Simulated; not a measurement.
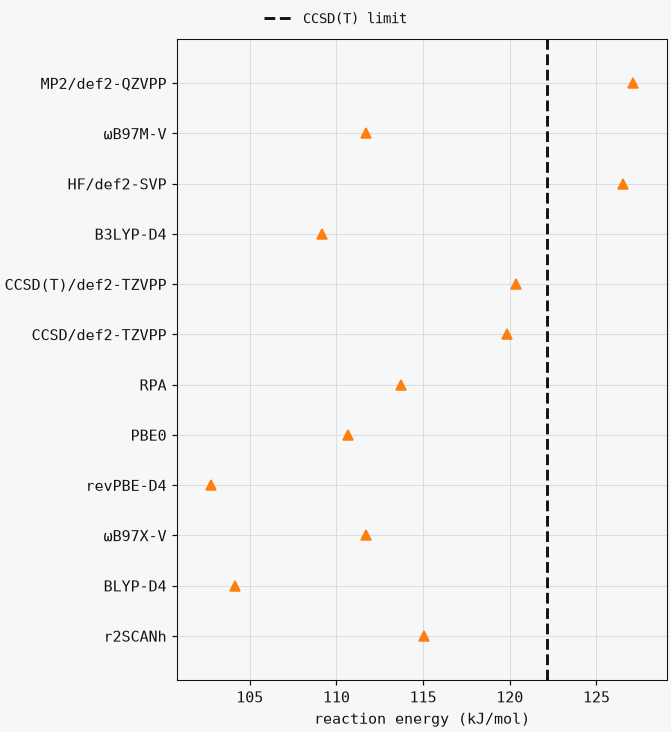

Electronic reaction energy of CH₄ClInSe ([CH3][In]([Cl])[SeH]) + H₂Se ([SeH2]) → H₂Se₂ ([SeH][SeH]) + CH₄ClIn ([CH3][InH][Cl]) (SMILES in brackets) at several levels (functionals in def2-TZVPP unless a basis is named), isolated molecules at PBE0-D4 triple-zeta geometries, minima by their frequencies, no zero-point or thermal terms. The line is frozen-core CCSD(T) at the basis limit (MP2 extrapolated from triple and quadruple zeta, plus CCSD(T) less MP2 in a smaller set). RPA holds a correlation term that converges slowly with the basis, so part of the distance to the limit is basis error. No dispersion term is added to PBE0 and r2SCANh. The distance of MP2/def2-QZVPP, HF/def2-SVP, CCSD(T)/def2-TZVPP and CCSD/def2-TZVPP to the limit includes basis error. Core potentials past Kr.

Which level comes closest to the line (CCSD(T) limit), and which misses most?

Answer. Closest CCSD(T)/def2-TZVPP (120.3 kJ/mol), against 122.1 kJ/mol; farthest revPBE-D4 (102.8 kJ/mol).

What do zero-point energy and temperature add?

Answer. Zero-point change 0.1 kJ/mol; at 298.15 K and 1 bar the CCSD(T) limit plus thermal terms gives an enthalpy of reaction of 119.1 and a free energy of 118.7 kJ/mol (harmonic PBE0-D4 modes, ideal gas).

Caveats: no scalar relativity up to krypton; outer-core shells are correlated without core-valence functions, which makes the correlated values less sure; spin-orbit coupling is left out, and with In it can shift these values.
